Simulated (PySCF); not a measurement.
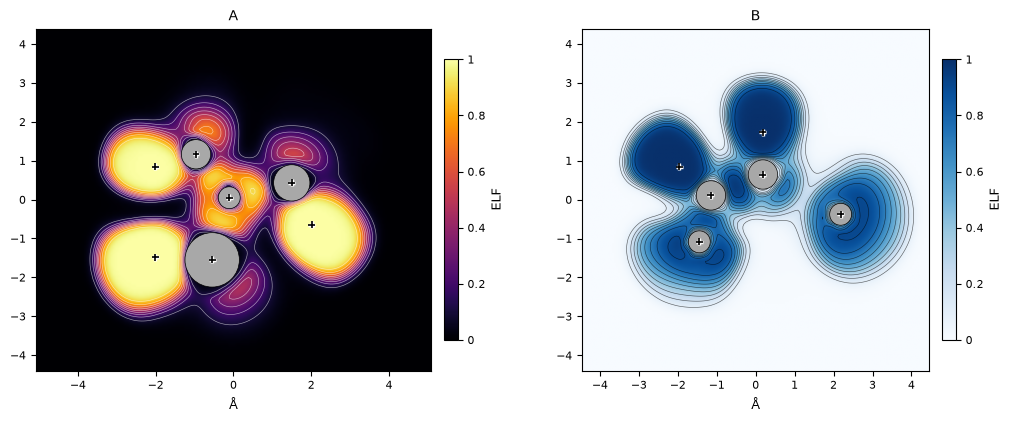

The ELF of 2 systems, each on a plane through atoms (crosses mark nuclei in the plane; grey discs cover the cores).

Computed with PySCF 2.14.0, CAM-B3LYP/def2-SVPD, SCF density, gas phase.

System 1: C2H13BOSi2 (SMILES C[O+]([SiH3])[BH2-]C[SiH3]), the plane of atoms Si3, O2 and B4. Geometry: GFN2-xTB.

```
atom    x (Å)    y (Å)    z (Å)
   C  -1.5708  -0.8749  -0.5532
   O  -1.0194   0.2417   0.1009
  Si  -1.2254   1.8380  -0.2966
   B  -0.0884  -0.1362   1.4121
   C   1.2021  -0.9760   0.9035
  Si   2.1940  -0.2336  -0.5208
   H  -2.1518  -1.4563   0.1657
   H  -0.7671  -1.4988  -0.9464
   H  -2.2165  -0.5591  -1.3726
   H  -2.0357   1.7690  -1.5180
   H  -1.9836   2.4679   0.7799
   H   0.0854   2.4135  -0.5508
   H  -0.8335  -0.7489   2.1132
   H   0.1868   0.9405   1.8445
   H   1.8737  -1.0710   1.7603
   H   0.9290  -2.0041   0.6447
   H   3.3482  -1.0813  -0.8539
   H   1.3785  -0.1362  -1.7502
   H   2.6848   1.1152  -0.2161
```

System 2: C4H10BNO2, the plane of atoms C6, C7 and H18. Geometry: GFN2-xTB.

```xyz
18

C    -1.8287    0.1177    0.3786
C    -1.1096   -0.5316   -0.7945
O    -0.3285   -1.6517   -0.4266
B     0.8966   -1.0083   -0.8718
N     1.6772   -0.5338    0.4866
C     0.0112    0.3075   -1.4772
C     0.4047    1.5934   -0.9655
O     0.6417    1.8598    0.2142
H    -2.4737    0.9163    0.0188
H    -1.1257    0.5352    1.0946
H    -2.4343   -0.6333    0.8807
H    -1.8525   -0.8362   -1.5459
H     1.6383   -1.5905   -1.5825
H     2.6877   -0.5011    0.4062
H     1.3060    0.4273    0.6939
H     1.3978   -1.1697    1.2284
H    -0.1138    0.3299   -2.5567
H     0.5970    2.3753   -1.7225
```

### Match each panel to its system.

Panel A is system 1, C2H13BOSi2: the plane holds C, O, Si, B and H. C–O (1.41 Å): the ELF peaks at about 0.90 between the atoms: a polar covalent bond. Panel B is system 2, C4H10BNO2: the plane holds O, C and H. C–O (1.23 Å): the ELF peaks at about 0.85 between the atoms (a short, strongly polar bond).

Of two timed runs behind this (TDDFT CAM-B3LYP/def2-SVPD; inputs of 18 to 19 atoms), the shorter needed 2.4 min of wall time and the longer 2.5 min, on one thread of Intel Xeon at 2.5 GHz. The hosts were shared, so the times are rough.
